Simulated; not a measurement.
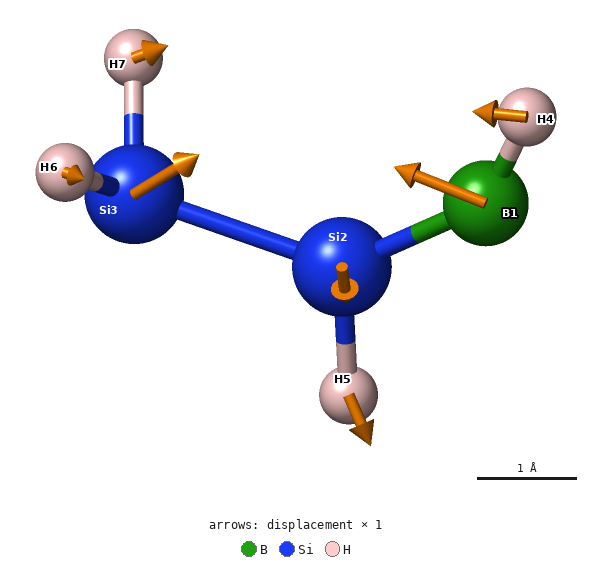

A relaxation of BSi2H4 (multiplicity 2). The starting structure is drawn; orange arrows show the displacements, at their true length. The two geometries are superimposed by the best rigid fit.

Style: ball-and-stick. Shown at a tilt.

Method: UKS PBE0-D4/def2-TZVP.

Input
```yaml
crystal:
  periodic: [false, false, false]
  atoms:
    - {symbol: B, position_ang: [-1.762190, -0.543950, -1.018340]}
    - {symbol: Si, position_ang: [-0.231200, 0.430860, -0.724630]}
    - {symbol: Si, position_ang: [1.420910, 0.389990, 0.835010]}
    - {symbol: H, position_ang: [-2.421630, -1.424140, -0.640840]}
    - {symbol: H, position_ang: [0.134860, 1.540390, -1.637320]}
    - {symbol: H, position_ang: [0.864490, 0.580650, 2.201280]}
    - {symbol: H, position_ang: [1.994760, -0.973800, 0.984830]}
basis:
  gaussian: {orbitals: def2-TZVP}
magnetization: {spin_polarized: true, initial_magnetization: 1}
hamiltonian: {xc: pbe0, dispersion: d4}
relax: {f_tol: 0.005, max_steps: 200}
```

Run as
```bash
dft run in.yaml --threads 2 --pin off --events-out ev --progress --plain --max-ram 4352MiB
```

Q: What did the optimiser do to the structure, and how much energy did it gain?

A: The energy falls by 150.2 kJ/mol in 23 accepted moves (25 points after the start). Largest force component: 0.96 eV/Å at the start, 0.0026 eV/Å at the end. The line search rejected the trial steps at points 13, 16 of the run, counted from 0. B1 moves most after the best rigid fit: 1.03 Å. Largest moves by element: B 1.03 Å, Si 0.94 Å, H 0.58 Å. Among the contacts that change: B1–Si3 3.800 → 2.060 Å, B1–Si2 1.839 → 1.908 Å, Si2–Si3 2.272 → 2.236 Å, B1–H4 1.163 → 1.187 Å. Among the angles between lasting bonds that change: B1–Si2–Si3 134.9° → 59.0°, Si3–Si2–H5 104.9° → 144.9°, B1–Si2–H5 120.3° → 139.8°. Cost: 2.4 min on 2 threads of Arm Neoverse V1, with other jobs on the host.
